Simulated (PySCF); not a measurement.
# MgO (magnesium oxide) at wB97X-V/STO-3G

What is the vertical singlet–triplet gap of MgO (magnesium oxide) at wB97X-V/STO-3G? Input form: a Python script.

The calculation is run with PySCF 2.14.0.

21 further runs of the same task are left out: 7 that didn't finish, 14 set aside as unsound or not needed.

## (1) The molecule

MgO has 2 atoms, charge 0, and is taken as a singlet. SMILES: `[O]=[Mg]`. The shape comes from GFN2-xTB, which is rough for such elements, and wasn't checked as a minimum.

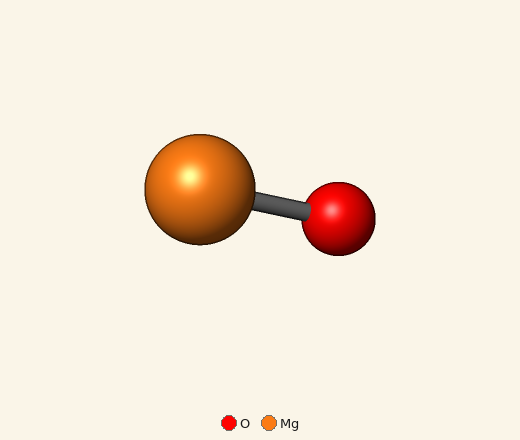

Viewed from a chosen angle; oxygen red, magnesium orange.

## (2) A single-point energy at wB97X-V/STO-3G

Contents of calc.py:

```python
from pyscf import gto, dft

mol = gto.M(
    atom='O 0.000000 0.000000 0.000000; Mg 0.000000 0.000000 1.641970',
    spin=0,
    max_memory=1860,
    verbose=3,
    basis='sto-3g',
)

ks = dft.RKS(mol, xc='wb97x-v')
ks.nlcgrids.level = 1
ks.grids.level = 5
ks.conv_tol = 1e-10
ks.kernel()
if not ks.converged:
    ks = ks.newton().run(ks.mo_coeff, ks.mo_occ)

e_tot = ks.e_tot
print('E(%s) = %.9f' % ('WB97X-V', e_tot))
```

The run is started by

```
$ OMP_NUM_THREADS=1 python calc.py
```

Standard output:

```text
converged SCF energy = -271.514808797206
E(WB97X-V) = -271.514808797
```

Run time: 5.4 s. Hardware: 1 thread of Arm Neoverse V2, shared host; peak memory 0.16 GiB.

## (3) The triplet, same level

Contents of run.py:

```python
from pyscf import gto, dft

mol = gto.M(
    atom='O 0.000000 0.000000 0.000000; Mg 0.000000 0.000000 1.641970',
    max_memory=1860,
    basis='sto-3g',
    spin=2,
    verbose=3,
    charge=0,
)

mf = dft.UKS(mol, xc='wb97x-v')
mf.nlcgrids.level = 1
mf.grids.level = 5
mf.conv_tol = 1e-10
mf.kernel()
if not mf.converged:
    mf = mf.newton().run(mf.mo_coeff, mf.mo_occ)

e_tot = mf.e_tot
print('E(%s) = %.9f' % ('WB97X-V', e_tot))
```

The run is started by

```
$ OMP_NUM_THREADS=1 python run.py
```

Standard output:

```text
WARN: HOMO -0.0612622715925731 >= LUMO -0.446956248488362

converged SCF energy = -271.515691323939  <S^2> = 2.0033591  2S+1 = 3.0022386
E(WB97X-V) = -271.515691324
```

Wall time 5.7 s (1 thread of Arm Neoverse V2, shared host); peak memory 0.17 GiB.

## (4) Summary of results

Level: wB97X-V/STO-3G.

| quantity | value |
| --- | --- |
| singlet: total energy | -271.51481 Eh |
| singlet: dipole moment | 5.04 D |
| singlet: HOMO energy | -2.05 eV |
| singlet: LUMO energy | 6.14 eV |
| singlet: HOMO–LUMO gap | 8.19 eV |
| triplet: total energy | -271.51569 Eh |
| triplet: dipole moment | 2.56 D |
| triplet: HOMO energy (highest over α and β) | -1.20 eV |
| triplet: LUMO energy (lowest over α and β) | 6.52 eV |
| triplet: ⟨S²⟩ | 2.003 |
| vertical energy of the triplet above the singlet | -0.024 eV |

**Reading.** At this shape the triplet lies 0.02 eV (0.6 kcal/mol) below the singlet. In a minimal basis such a difference can be off by several eV, whatever the method.
